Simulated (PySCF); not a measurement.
**doublet [C7H8]+ at 6 levels**

Wanted: a comparison of 6 runs (U-revPBE/6-31G*, UBLYP/6-31G*, UM06-L/6-31G*, UPBE/6-31G*, USVWN5/6-31G*, UTPSS/6-31G*) of doublet [C7H8]+. Input form: a Python script.

The calculation is run with PySCF 2.14.0.

2 further runs of the same task are left out: 2 set aside as unsound or not needed.

### 1 The molecule

[C7H8]+: 15 atoms, total charge +1, spin state doublet. SMILES of the parent species: `C=C1C=CCC=C1`. The shape is that of a GFN2-xTB optimisation. That shape belongs to the parent species and isn't relaxed for this state.

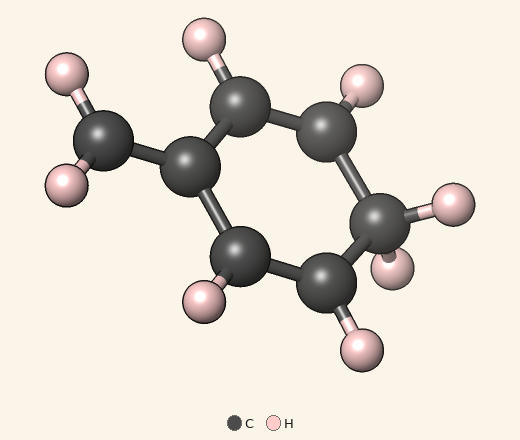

Viewed from a chosen angle; carbon dark grey, hydrogen pink.

### 2 A single-point energy at U-revPBE/6-31G(d) (spherical functions) (run 1)

input.py

```python
from pyscf import gto, dft

mol = gto.M(
    atom='''
C       -1.009500      -0.635490       2.122110
C       -0.454530      -0.286460       0.954040
C        0.897300      -0.683350       0.593720
C        1.457760      -0.340610      -0.562760
C        0.760290       0.479780      -1.596300
C       -0.624090       0.864720      -1.192280
C       -1.167120       0.511910      -0.030460
H       -2.009700      -0.336340       2.385320
H       -0.475600      -1.226520       2.846700
H        1.439320      -1.280480       1.314200
H        2.465280      -0.651930      -0.803830
H        0.725530      -0.074680      -2.543800
H        1.347420       1.384640      -1.803590
H       -1.178460       1.459930      -1.905340
H       -2.173910       0.814870       0.222280
''',
    verbose=4,
    spin=1,
    basis='6-31g*',
    charge=1,
    max_memory=1860,
)

calc0 = dft.UKS(mol, xc='revpbe')
calc0.conv_tol = 1e-10
calc0.grids.level = 5
calc0.kernel()
if not calc0.converged:
    calc0 = calc0.newton().run(calc0.mo_coeff, calc0.mo_occ)

energy = calc0.e_tot
print('E(%s) = %.9f' % ('REVPBE', energy))
```

Run with:

```console
OMP_NUM_THREADS=1 python input.py
```

Standard output:

```text
PySCF version 2.14.0

[... 127 lines left out ...]
converged SCF energy = -271.151055924972  <S^2> = 0.75546651  2S+1 = 2.0054591
E(REVPBE) = -271.151055925
```

Run time: 2 min. Hardware: 1 thread of Arm Neoverse V1, shared host; peak memory 0.66 GiB.

### 3 The energy at UBLYP/6-31G(d) (spherical functions) (run 2)

calc.py

```python
from pyscf import gto, dft

mol = gto.Mole()
mol.atom = '''
C   -1.009500  -0.635490   2.122110
C   -0.454530  -0.286460   0.954040
C    0.897300  -0.683350   0.593720
C    1.457760  -0.340610  -0.562760
C    0.760290   0.479780  -1.596300
C   -0.624090   0.864720  -1.192280
C   -1.167120   0.511910  -0.030460
H   -2.009700  -0.336340   2.385320
H   -0.475600  -1.226520   2.846700
H    1.439320  -1.280480   1.314200
H    2.465280  -0.651930  -0.803830
H    0.725530  -0.074680  -2.543800
H    1.347420   1.384640  -1.803590
H   -1.178460   1.459930  -1.905340
H   -2.173910   0.814870   0.222280
'''
mol.spin = 1
mol.max_memory = 1860
mol.charge = 1
mol.basis = '6-31g*'
mol.verbose = 4
mol.build()

mf = dft.UKS(mol, xc='blyp')
mf.grids.level = 5
mf.conv_tol = 1e-10
mf.kernel()
if not mf.converged:
    mf = mf.newton().run(mf.mo_coeff, mf.mo_occ)

energy = mf.e_tot
print('E(%s) = %.9f' % ('BLYP', energy))
```

Run with:

```console
OMP_NUM_THREADS=1 python calc.py
```

Standard output:

```text
PySCF version 2.14.0

[... 127 lines left out ...]
converged SCF energy = -271.090936327015  <S^2> = 0.75415752  2S+1 = 2.0041532
E(BLYP) = -271.090936327
```

Run time: 1.9 min. Hardware: 1 thread of Arm Neoverse V1, shared host; peak memory 0.66 GiB.

Runs 3 to 5 aren't shown in full; the table further down has their settings and results.

### 4 A single-point energy at UTPSS/6-31G(d) (spherical functions) (run 6)

calc.py

```python
from pyscf import gto, dft

mol = gto.M(
    atom='''
C     -1.009500    -0.635490     2.122110
C     -0.454530    -0.286460     0.954040
C      0.897300    -0.683350     0.593720
C      1.457760    -0.340610    -0.562760
C      0.760290     0.479780    -1.596300
C     -0.624090     0.864720    -1.192280
C     -1.167120     0.511910    -0.030460
H     -2.009700    -0.336340     2.385320
H     -0.475600    -1.226520     2.846700
H      1.439320    -1.280480     1.314200
H      2.465280    -0.651930    -0.803830
H      0.725530    -0.074680    -2.543800
H      1.347420     1.384640    -1.803590
H     -1.178460     1.459930    -1.905340
H     -2.173910     0.814870     0.222280
''',
    spin=1,
    max_memory=1860,
    basis='6-31g*',
    charge=1,
    verbose=3,
)

myscf = dft.UKS(mol, xc='tpss')
myscf.grids.level = 5
myscf.conv_tol = 1e-10
myscf.kernel()
if not myscf.converged:
    myscf = myscf.newton().run(myscf.mo_coeff, myscf.mo_occ)

energy = myscf.e_tot
print('E = %.10f Eh' % energy)
```

Run with:

```console
OMP_NUM_THREADS=1 python calc.py
```

Standard output:

```text
WARN: HOMO -0.271529396970748 >= LUMO -0.271529396970746

converged SCF energy = -271.281663794212  <S^2> = 0.75722946  2S+1 = 2.0072164
E = -271.2816637942 Eh
```

Wall time 4.7 min (1 thread of Arm Neoverse V1, shared host); peak memory 0.71 GiB.

### 5 The series

| run | level | energy (Eh) | HOMO energy (eV) | LUMO energy (eV) | ⟨S²⟩ | wall time |
| --- | --- | --- | --- | --- | --- | --- |
| 1 | U-revPBE/6-31G* (spherical functions) | -271.151056 | -11.14 | -10.27 | 0.755 | 2 min |
| 2 | UBLYP/6-31G* (spherical functions) | -271.090936 | -10.93 | -10.17 | 0.754 | 1.9 min |
| 3 | UM06-L/6-31G* (spherical functions) | -271.184721 | -11.39 | -10.24 | 0.759 | 4.6 min |
| 4 | UPBE/6-31G* (spherical functions) | -270.858060 | -11.18 | -10.35 | 0.755 | 1.8 min |
| 5 | USVWN5/6-31G* (spherical functions) | -268.679904 | -11.21 | -10.63 | 0.752 | 73 s |
| 6 | UTPSS/6-31G* (spherical functions) | -271.281664 | -11.23 | -10.22 | 0.757 | 4.7 min |

### 6 Summary of results

```
                                 quantity          value
                      run 6: total energy  -271.28166 Eh
run 6: HOMO energy (highest over α and β)      -11.23 eV
 run 6: LUMO energy (lowest over α and β)      -10.22 eV
                              run 6: ⟨S²⟩          0.757
```

Totals of different functionals can't be ranked against each other. All runs together took 16 min, the longest 4.7 min.
